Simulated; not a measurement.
# Abstraction of F: C4H5F + C2H2F3 → C4H5 + C2H2F4

Species: C4H5F `CC#CCF`, singlet; C2H2F3 `[CH2]C(F)(F)F`, doublet; C4H5 (but-2-yn-1-yl radical) `[CH2]C#CC`, doublet; C2H2F4 `FCC(F)(F)F`, singlet. A radical takes F: the energy is the difference in strength between two C–F bonds in different surroundings.

Shapes, held fixed at every level: PBE0-D4/def2-TZVP. Programs: an electronic-structure code. Electronic energies: no zero-point or thermal term.

| level | kind | ΔE (kJ/mol) | core time (sum over the molecules) |
| --- | --- | --- | --- |
| HF/def2-SVP | Hartree–Fock | -53.9 | – |
| SPW92/def2-TZVPP | LDA | -72.3 | 18 s |
| PBE-D4/def2-TZVPP | GGA | -61.9 | 35 s |
| r2SCAN-D4/def2-TZVPP | meta-GGA | -61.6 | 72 s |
| B3LYP-D4/def2-TZVPP | global hybrid | -59.3 | 58 s |
| BHLYP-D4/def2-TZVPP | global hybrid | -55.8 | 46 s |
| wB97X-V/def2-TZVPP | range-separated hybrid | -55.3 | 99 s |
| B2PLYP/def2-TZVPP | double hybrid | -51.0 | 59 s |

B2PLYP/def2-TZVPP gives ΔE = -51.0 kJ/mol; the levels span -72.3 to -51.0. The median of the levels is -57.6. No measured value is set beside it here. Spin contamination: C4H5 (⟨S²⟩ up to 0.94). Open shells run unrestricted. B2PLYP/def2-TZVPP lies outside the range of all other levels here, so it shouldn't be taken on trust. Core time is wall time times threads, on shared x86 and Arm servers, and rough.

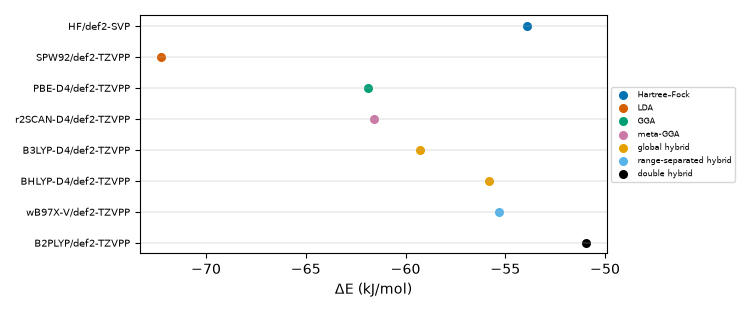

The values of the table, level by level.

Time and hardware: 35 timed runs behind this (inputs of 7 to 10 atoms) took 0.8 s to 4.5 min of wall time each (median 4.6 s), on 2 to 4 threads (processor not recorded). Of these: PBE-D4/def2-TZVPP single point (4 runs), 1.6 to 6 s each; PBE0-D4/def2-TZVP vibrational analysis (3 runs), 81 s to 4.5 min each. The times give a sense of scale, and aren't a controlled comparison. The program was a development build.
